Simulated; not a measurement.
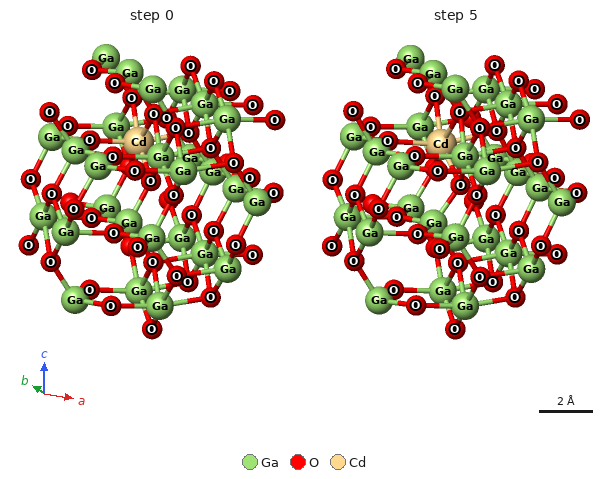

The structure of a defect cell of composition Ga47O72Cd (cell charge −1) before (left) and after (right) a relaxation, at one scale.

A ball-and-stick model of the atoms within 5.8 Å of the atom that moves most (axes of the cell of the calculation (origin shifted)), seen slightly off an axis.

The atoms of the start lie slightly off their symmetric places, so part of the fall in energy undoes that.

These are results of DFT, PBEsol, PAW, plane waves, not measurements. Set-up: plane-wave cutoff 420 eV; k-point mesh 1 × 1 × 1; mesh shifted by (0.25, 0.25, 0.25); no spin polarisation; atoms relaxed in a fixed cell; force threshold 0.03 eV/Å; at most 80 steps.

What changed between the two?

The atom that moves furthest is an O atom (0.30 Å roughly along [2 −3 −1]). By element the largest moves are O 0.30 Å, Ga 0.12 Å, Cd 0.10 Å. The cell doesn't change. Among the contacts that change: Cd–O 2.076 → 2.310 Å, Cd–O 1.949 → 2.176 Å, Cd–O 2.048 → 2.264 Å, Cd–O 2.102 → 2.310 Å. Among the angles between lasting bonds that change: Ga–O–Cd 121.7° → 108.9°, O–Ga–O 82.2° → 92.3°, O–Ga–O 82.6° → 92.3°. Over 5 geometry steps the energy falls by 3.777 eV per cell of the calculation. Largest force component: 5.5 eV/Å at the start, 0.0067 eV/Å at the end. Cost: 7 s on 1 × NVIDIA GB200 with 8 threads of Arm Neoverse-V2, peak memory 2.2 GiB.

Limits of the set-up: the cell is charged, on a uniform background, and energies carry no finite-size correction.
